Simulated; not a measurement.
Single-point calculation, with input and output: GeF

- system: GeF, multiplicity 2
- method: B2PLYP/def2-TZVPP, UKS

The geometry was optimised with wB97X-V/def2-SVP.

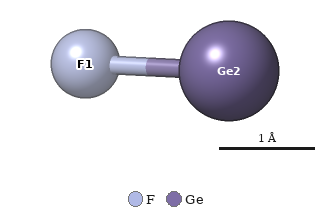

*The input geometry (ball-and-stick view, seen at a tilt; atoms are numbered from 1 in the order of the input). Sticks mark near contacts.*

Bond lengths as drawn: F–Ge 1.75 Å.

The input
```yaml
crystal:
  periodic: [false, false, false]
  atoms:
    - {symbol: F, position_ang: [0.112066, 1.421339, 0.207376]}
    - {symbol: Ge, position_ang: [-0.764466, 0.032961, -0.411476]}
basis:
  gaussian:
    orbitals: def2-TZVPP
magnetization:
  spin_polarized: true
  initial_magnetization: 1
hamiltonian:
  xc: {name: B2PLYP}
correlation:
  frozen_orbitals: {F: 1, Ge: 9}
```

Hardware: 1 thread of Intel Xeon (Granite Rapids), 96 GiB of memory available, shared host.

Command:
```bash
dft run run.yaml --threads 1 --pin off --max-ram 3480MiB --events-out events.jsonl --progress --plain --runs-dir runs
```

Log
```
Functional definition: B2PLYP
  name "B2PLYP"
  parameter a = 0.53
  parameter c = 0.27
  exchange = (1 - a)*b88_x + a*exact_x
  correlation = (1 - c)*lyp_c + c*(mp2_os + mp2_ss)
530 factors; integrals over basis functions are off by at most 1.2e-3 eV
mean field evaluation 1: about -59218.5940 eV, gradient 2.5e1 eV
mean field evaluation 2: about -59218.6237 eV, gradient 2.5e1 eV
mean field evaluation 4: about -59220.5691 eV, gradient 9.6e-1 eV
mean field evaluation 8: about -59220.5849 eV, gradient 6.6e-2 eV
mean field evaluation 16: about -59220.5849 eV, gradient 1.2e-4 eV
mean field -59220.58493254 eV, -2176.3163551168 hartree, gradient 1.5e-6 eV, S^2 0.756336; 0 other end points of the search recorded, 0 dependent functions left out
10 core orbitals not correlated: weight in the atoms' cores, before any rotation towards them, 1.000 or more for the frozen orbitals, at most 0.000 for the correlated occupied ones
reference -59220.58503229 eV, -2176.3163587822 hartree; 11, 10 occupied and 58, 59 virtual orbitals, 530 factors
second order -14.96614286 eV of doubles, -0.00000000 eV of singles
Total energy: -59224.62589086 eV, -2176.4648575958 hartree
```

Summary

```csv
quantity,value
outcome,converged
total energy,−2176.464858 hartree
SCF energy,−2176.316359 hartree
basis functions,79
⟨S²⟩,0.756
SCF solution under orbital rotations,stable
wall time,1.6 s
peak memory,0.16 GiB
```
